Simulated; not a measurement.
# 50B₂O₃–25SiO₂–12CaO–12Na₂O (mol %) glass: how the network is joined

A 50B₂O₃–25SiO₂–12CaO–12Na₂O (mol %) glass at 2.40 g/cm³. 62 atoms were held at 3000 K as a melt, then quenched to 300 K at 20 K/ps, with Guillot and Sator's pair potential (2007) with the boron terms of Wang and co-workers (2018); the structure is a snapshot at 300 K.

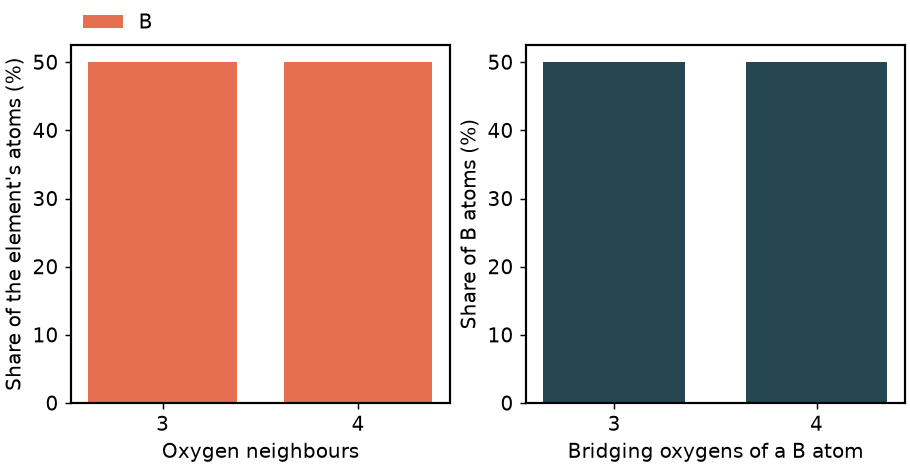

Of the 16 B atoms 8 have four oxygen neighbours and 8 have three. Bonds to Ca and Na aren't counted here. An oxygen bridges where it is bound to two or more Si or B atoms: all 36 oxygens do. On average a B atom has 3.50 bridging oxygens. Neighbouring units (each a Si or B atom with its oxygens) share one corner each, never an edge.

Unless a measurement is named, the values are calculated.

Cost of the run (SCF, PBE, Na2CaSi2B8O18, 62 atoms, k-mesh 1×1×1, cutoff 420 eV): 6.1 s of wall time on 4 threads of Arm Neoverse V1, shared host.
